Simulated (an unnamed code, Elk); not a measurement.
**How far do independent atoms describe HfScB2?**

Structure refinements treat a crystal as free atoms side by side. For a made-up structure of HfScB2 (cell and positions from a PBE relaxation) the runs below show what the calculated density changes in F(hkl).

Main program and level: Elk 11.2.3 (patched build); DFT, PBE, all-electron APW+lo, Dirac cores, scalar-relativistic bands, static density, no spin.

The structure was built from a prototype and need not be the compound's stable phase.

### 1. Set-up

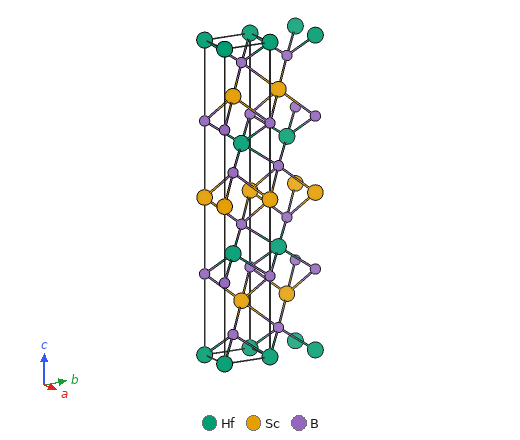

The starting structure, seen slightly off an axis (hafnium teal, scandium orange, boron purple). 1×2×1 cells are drawn. This picture shows the conventional cell, with its axes. Bonds to atoms that aren't drawn are left out. Some periodic images of atoms are drawn too.

### 2. Ground state and structure factors

An all-electron density is needed, since X-rays see the cores too. Task 0 finds the density and task 195 Fourier-transforms it; tshift is off so that phases refer to the origin typed.

Contents of elk.in:

```
tasks
  0
  195

xctype
  20

spinpol
  .false.

rgkmax
  7.0

gmaxvr
  14.0

lmaxo
  7

lmaxapw
  8

swidth
  0.002

tshift
  .false.

ramdisk
  .false.

hmaxvr
  5.5

maxscl
  120

epspot
  1e-06

sppath
  './'

avec
  3.29990648281 1.90520189581 10.44371628865
  -3.29990648281 1.90520189581 10.44371628865
  0.00000000000 -3.81040379263 10.44371628847

atoms
  3
  'Hf.in'
  1
  -0.0000000000 -0.0000000000 -0.0000000000   0.000000 0.000000 0.000000
  'Sc.in'
  1
  0.5000000000 0.5000000000 0.5000000000   0.000000 0.000000 0.000000
  'B.in'
  2
  0.7429908674 0.7429908674 0.7429908674   0.000000 0.000000 0.000000
  0.2570091326 0.2570091326 0.2570091326   0.000000 0.000000 0.000000

ngridk
  8 8 8
```

On the command line:

```console
> OMP_NUM_THREADS=4 elk
```

Numbers of over 12 decimals in the logs are rounded to 6 here.

Log:

```text
┌─────────────────────────┐
│ Elk code version 11.2.3 │
└─────────────────────────┘

All units are atomic (Hartree, Bohr, etc.)

┌─────────────────────────────────────────────────┐
│ Ground-state run starting from atomic densities │
└─────────────────────────────────────────────────┘

Lattice vectors :
   3.299906483       1.905201896       10.44371629
  -3.299906483       1.905201896       10.44371629
   0.000000000      -3.810403793       10.44371629

Reciprocal lattice vectors :
  0.9520247528      0.5496517473      0.2005411718
 -0.9520247528      0.5496517473      0.2005411718
 -0.2567349631E-16  -1.099303495      0.2005411718

Unit cell volume      :    393.9571194
Brillouin zone volume :   0.6296375956

Muffin-tin inner radius fraction :   0.1000000000E-01

Nuclei treated as point charges

Species : 1 (Hf)
 parameters loaded from : Hf.in
 name : hafnium
 nuclear charge    :   -72.00000000
 electronic charge :    72.00000000
 atomic mass :    325367.3659
 muffin-tin radius :    2.707857676
 number of radial points in muffin-tin :   1393
 inner part over the whole radius :   0.9920853949E-02
 number on inner part of muffin-tin    :    998
 approximate nuclear radius :   0.1000320365E-03
 number of mesh points to nuclear radius :    519
 atomic positions (lattice), magnetic fields (Cartesian) :
  1 :   0.00000000  0.00000000  0.00000000    0.00000000  0.00000000  0.00000000

Species : 2 (Sc)
 parameters loaded from : Sc.in
 name : scandium
 nuclear charge    :   -21.00000000
 electronic charge :    21.00000000
 atomic mass :    81949.61073
 muffin-tin radius :    2.400000000
 number of radial points in muffin-tin :    993
 inner part over the whole radius :   0.9898716403E-02
 number on inner part of muffin-tin    :    698
 approximate nuclear radius :   0.6711386133E-04
 number of mesh points to nuclear radius :    323
 atomic positions (lattice), magnetic fields (Cartesian) :
  1 :   0.50000000  0.50000000  0.50000000    0.00000000  0.00000000  0.00000000

Species : 3 (B)
 parameters loaded from : B.in
 name : boron
 nuclear charge    :   -5.000000000
 electronic charge :    5.000000000
 atomic mass :    19707.24742
 muffin-tin radius :    1.740765649
 number of radial points in muffin-tin :    593
 inner part over the whole radius :   0.9820460919E-02
 number on inner part of muffin-tin    :    404
 approximate nuclear radius :   0.4534157419E-04
 number of mesh points to nuclear radius :    161
 atomic positions (lattice), magnetic fields (Cartesian) :
  1 :  -0.25700913 -0.25700913 -0.25700913    0.00000000  0.00000000  0.00000000
  2 :   0.25700913  0.25700913  0.25700913    0.00000000  0.00000000  0.00000000

Total number of atoms per unit cell :    4
Total muffin-tin volume :    185.2673028
 ratio of muffin-tin to unit cell volume :   0.4702727625

Spin treatment :
 spin-unpolarised

Number of Bravais lattice symmetries :   12
Number of crystal symmetries         :   12
Crystal has inversion symmetry
Real symmetric eigensolver will be used

k-point grid :      8     8     8
k-point offset :    0.000000000       0.000000000       0.000000000
k-point set is reduced with full crystal symmetry group
Total number of k-points :       65

Muffin-tin radius times maximum |G+k| :    7.000000000
 using average radius
Maximum |G+k| for APW functions       :    3.259836071
Maximum (1/2)|G+k|²                   :    5.313265604
Maximum |G| for potential and density :    14.00000000
Constant for pseudocharge density :    9
 order of it for each species :   16  16  16
 order of it for pair densities of each species (exact exchange by exxq0 0: 17) :   15  12   5
Radial integration step length :    1

G-vector grid sizes :     50    50    50
Number of G-vectors :    18323

Maximum angular momentum used for
 APW functions            :    8
 outer part of muffin-tin :    7
 inner part of muffin-tin :    2

Total nuclear charge    :   -103.0000000
Total core charge       :    60.00000000
Total valence charge    :    43.00000000
[...]
correlation                 :     -5.551792
 electron entropic           :    -0.12435015687810E-02
 total energy                :     -15912.883385218

Density of states at Fermi energy :    96.47391572
 (states/Hartree/unit cell)

Estimated indirect band gap :   0.2396459266E-03
 from k-point 65 to k-point 54
Estimated direct band gap   :   0.9950466435E-02
 at k-point 45

Charges :
 core                        :    60.00000000
 valence                     :    43.00000000
 interstitial                :    5.960036954
 muffin-tins (core leakage)
  species : 1 (Hf)
   atom 1                    :    70.11674046     (  0.4106775719E-06)
  species : 2 (Sc)
   atom 1                    :    18.80163784     ( -0.2162617321E-06)
  species : 3 (B)
[...]
total in muffin-tins        :    97.03996305
 total calculated charge     :    102.9981612
 total charge                :    103.0000000
 error                       :   0.1838795838E-02

RMS change in Kohn-Sham potential (target) :    2.558818652     (  0.1000000000E-05)
Absolute change in total energy (target)   :   0.5087950753     (  0.1000000000E-03)

[... loops 3 to 16 left out ...]

┌──────────────────┐
│ Loop number : 17 │
└──────────────────┘

Energies :
 Fermi                       :     0.263152
 sum of occupied eigenvalues :     -9703.0654840504
 electron kinetic            :      17709.283681923
 core electron kinetic       :      17108.195183654
 Coulomb                     :     -33263.953457421
 Coulomb potential           :     -26945.904140187
 nuclear-nuclear             :     -1264.0392966171
 electron-nuclear            :     -37076.694414659
 Hartree                     :      5076.7802538543
 Madelung                    :     -19791.001387328
 xc potential                :     -466.44502578662
 exchange                    :     -351.53570950960
 correlation                 :     -5.571959
 electron entropic           :    -0.12692045341360E-02
 total energy                :     -15911.778712766

Density of states at Fermi energy :    97.29119890
 (states/Hartree/unit cell)

Estimated indirect band gap :   0.1871989520E-03
 from k-point 44 to k-point 14
Estimated direct band gap   :   0.4526288760E-02
 at k-point 38

Charges :
 core                        :    60.00000000
 valence                     :    43.00000000
 interstitial                :    5.948149953
 muffin-tins (core leakage)
  species : 1 (Hf)
[...]
species : 2 (Sc)
[...]
species : 3 (B)
[...]
total in muffin-tins        :    97.05185005
 total calculated charge     :    102.9985539
 total charge                :    103.0000000
 error                       :   0.1446068980E-02

RMS change in Kohn-Sham potential (target) :   0.5421788863E-06 (  0.1000000000E-05)
Absolute change in total energy (target)   :   0.2758864866E-05 (  0.1000000000E-03)

Convergence targets achieved

┌──────────────────┐
│ Loop number : 18 │
└──────────────────┘

Energies :
 Fermi                       :     0.263152
 sum of occupied eigenvalues :     -9703.0654830153
 electron kinetic            :      17709.283684064
 core electron kinetic       :      17108.195184601
 Coulomb                     :     -33263.953457196
 Coulomb potential           :     -26945.904158363
 nuclear-nuclear             :     -1264.0392966171
 electron-nuclear            :     -37076.694396094
 Hartree                     :      5076.7802355147
 Madelung                    :     -19791.001378015
 xc potential                :     -466.44500871687
 exchange                    :     -351.53570963157
 correlation                 :     -5.571959
 electron entropic           :    -0.12692047849901E-02
 total energy                :     -15911.778710521

Density of states at Fermi energy :    97.29120303
 (states/Hartree/unit cell)

Estimated indirect band gap :   0.1872238341E-03
 from k-point 44 to k-point 14
Estimated direct band gap   :   0.4526285012E-02
 at k-point 38

Charges :
 core                        :    60.00000000
 valence                     :    43.00000000
 interstitial                :    5.948150025
 muffin-tins (core leakage)
  species : 1 (Hf)
[...]
species : 2 (Sc)
   atom 1                    :    19.13893374     ( -0.2163290542E-06)
  species : 3 (B)
   atom 1                    :    3.735524948     (  0.1026232691E-03)
   atom 2                    :    3.735524948     (  0.1026232691E-03)
 total in muffin-tins        :    97.05184997
 total calculated charge     :    102.9985539
 total charge                :    103.0000000
 error                       :   0.1446068669E-02

┌──────────────────────────────┐
│ Self-consistent loop stopped │
└──────────────────────────────┘

Warning : core states of species 3 leak from the muffin-tin :   0.1026232691E-03

Wrote STATE.OUT
```

Run time: 33 s. Hardware: 4 threads of Arm Neoverse V2, shared host; peak memory 0.18 GiB.

SFACRHO.OUT:

```text

h k l indices transformed by vhmat matrix:
   1.000000000       0.000000000       0.000000000    
   0.000000000       1.000000000       0.000000000    
   0.000000000       0.000000000       1.000000000    

      h      k      l  multipl.   |H|            Re(F)            Im(F)           |F|

      0      0      0      1   0.0000000       103.00000      0.12387233E-15   103.00000    
     -1     -1     -1      2  0.60162352       50.805852      0.21527310E-13   50.805852    
      0      0      1      6   1.1174457       46.647773      0.17085167E-14   46.647773    
      1      0      1      6   1.1701860       71.841804     -0.37800931E-14   71.841804    
     -2     -2     -2      2   1.2032470       71.598602     -0.40491845E-13   71.598602    
     -2     -1     -1      6   1.3608587       80.800294      0.73893345E-14   80.800294    
     -1     -2     -2      6   1.4879137       43.514452     -0.88842866E-14   43.514452    
     -3     -2     -2      6   1.7830001       44.248171     -0.11276210E-13   44.248171    
     -3     -3     -3      2   1.8048705       41.087718     -0.14693243E-13   41.087718    
      1     -1      0      6   1.9040495       71.668345     -0.29832448E-17   71.668345    
      3      2      3      6   1.9448241       70.851158     -0.12386746E-13   70.851158    
     -1     -2      0     12   1.9968363       42.063571     -0.44421433E-14   42.063571    
      1     -1      1      6   2.2077340       40.012574      0.13668133E-14   40.012574    
      0      0     -2      6   2.2348914       59.641574      0.29899042E-14   59.641574    
     -3     -1     -2     12   2.2523783       59.521194     -0.32034687E-13   59.521194    
      3      3      4      6   2.2869509       59.278116     -0.14095262E-13   59.278116    
     -2     -2      0      6   2.3403720       65.204468     -0.14223401E-13   65.204468    
     -4     -4     -4      2   2.4064941       63.933518     -0.61335748E-13   63.933518
```

Elk indexes on the primitive cell of elk.in and gives |H| = 4π sin θ/λ in inverse bohr. Below, one row stands for each form hkl of the conventional cell (m members, Friedel mates merged), F is for one primitive cell and the density is static (no thermal factor). Free-atom factors are Waasmaier and Kirfel's, and R is Σm||F|−|F'||/Σm|F|.

```
hkl   m  sin θ/λ (Å⁻¹)  abs F, DFT  neutral atoms   diff.
003   2          0.090      50.806         50.817  -0.011
101   6          0.168      46.648         46.691  -0.043
012   6          0.176      71.842         72.422  -0.580
006   2          0.181      71.599         72.231  -0.633
104   6          0.205      80.800         80.763  +0.038
015   6          0.224      43.514         43.710  -0.195
107   6          0.268      44.248         44.294  -0.046
009   2          0.271      41.088         41.214  -0.126
110   6          0.286      71.668         71.866  -0.197
018   6          0.292      70.851         70.988  -0.137
113  12          0.300      42.064         42.172  -0.108
021   6          0.332      40.013         40.151  -0.138
202   6          0.336      59.642         59.596  +0.046
116  12          0.339      59.521         59.494  +0.027
```

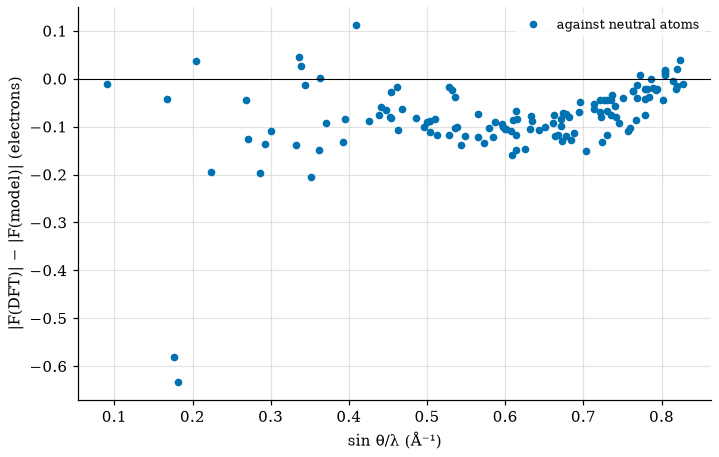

Difference between the calculated structure factors and the independent-atom ones.

### 3. The highest occupied states alone

An energy window below the Fermi level keeps the highest occupied states, to see at which angles they scatter; shallow core shells can lie inside it and anion s states outside. No new self-consistency is needed.

Edit elk.in of step 2 so:

```diff
@@ -1,3 +1,2 @@
 tasks
-  0
   195
@@ -40,2 +39,5 @@
 
+wsfac
+  -0.177840 0.563150
+
 sppath
```

On the command line:

```console
> OMP_NUM_THREADS=4 elk
```

Log:

```text
┌─────────────────────────────────┐
│ Elk code version 11.2.3 started │
└─────────────────────────────────┘

Info(readinput): the functional depends on the density's gradient
 muffin-tin radial points multiplied by    2.00000
 (not where nrmtscf is given)

┌────────────────────┐
│ Current task : 195 │
└────────────────────┘
Info(checkmt): changed muffin-tin radius of species 1 (Hf) from   2.8000 to   2.7079
Info(checkmt): changed muffin-tin radius of species 3 (B) from   1.8000 to   1.7408

Info(sfacrho): density structure factors written to SFACRHO.OUT

 Energy window :  -0.1778400000      0.5631500000

┌──────────────────┐
│ Elk code stopped │
└──────────────────┘
```

Run time: 6.4 s. Hardware: 4 threads; peak memory 0.16 GiB; 10 s of CPU time.

States within 12 eV below the Fermi level hold 27.00 electrons; any levels below the window count with the cores. Their amplitudes can exceed the total, where window and core parts have opposite phase:

```
hkl  sin θ/λ (Å⁻¹)  abs F, window  abs F, all
003          0.090         14.772      50.806
101          0.168         12.381      46.648
012          0.176         10.626      71.842
006          0.181         10.589      71.599
104          0.205         13.915      80.800
015          0.224         10.909      43.514
107          0.268         10.559      44.248
009          0.271         10.026      41.088
110          0.286         10.686      71.668
018          0.292         10.533      70.851
```

(Continued in part 2 of 2.)

[Logs are printed without paths, hosts, clocks, repeated set-up lines and the standing remarks that a program may print on its own settings, such as how far it seeks lower states.]

[Hosts, paths, dates, database ids (printed as entryN), source tags and the programs' standing remarks are cut or masked in the printed files.]
